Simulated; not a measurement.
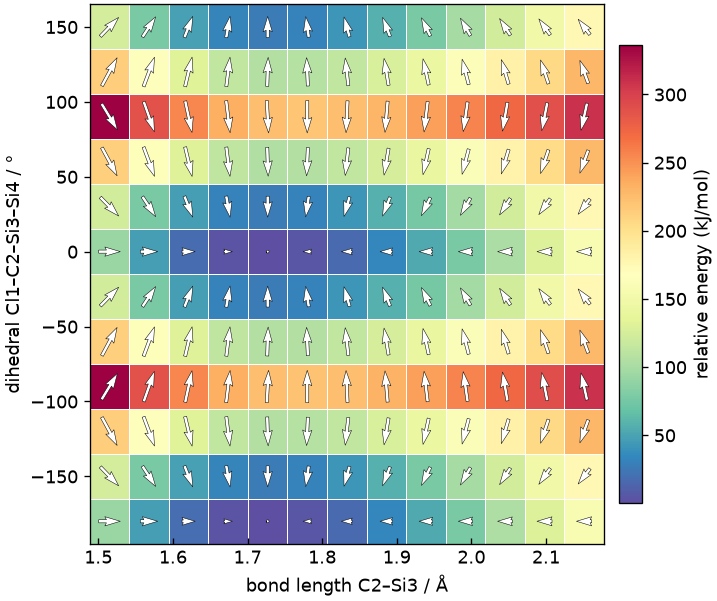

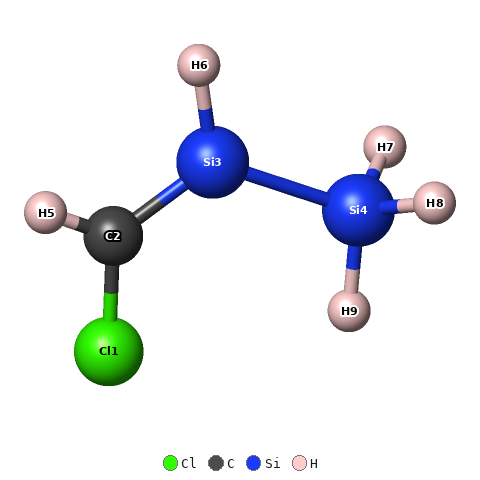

Energy landscape of CH5ClSi2, SMILES [SiH3][SiH]=CCl. Coordinates scanned: (1) bond length C2–Si3; (2) dihedral Cl1–C2–Si3–Si4. Nothing is relaxed (all other coordinates rigid). The grid has 13 × 12 points. Points are written as (first, second). Energies are in kJ/mol, from the relaxed molecule at the same level. Energies and slopes of some neighbouring points disagree (a jump in structure or state, or too coarse a mesh). Level of theory: RKS PBE0-D4/def2-TZVP.

The picture shows one coloured cell a grid point, arrows along the force (downhill), their lengths compressed. The second picture is the structure at the lowest point.

Q: Describe this landscape.

A: The lowest grid point is at (1.727 Å, 0°), 0.06 kJ/mol from the relaxed molecule at the same level. Some other grid points that lie below all their computed neighbours, which need not make them true minima: (1.727 Å, −180°) (0.22 kJ/mol higher). The highest grid point, (1.515 Å, −90°), lies 336 kJ/mol above the lowest.

Time for the 156 points that were run: 41 min on 1 thread of Arm Neoverse N1, on a shared host.
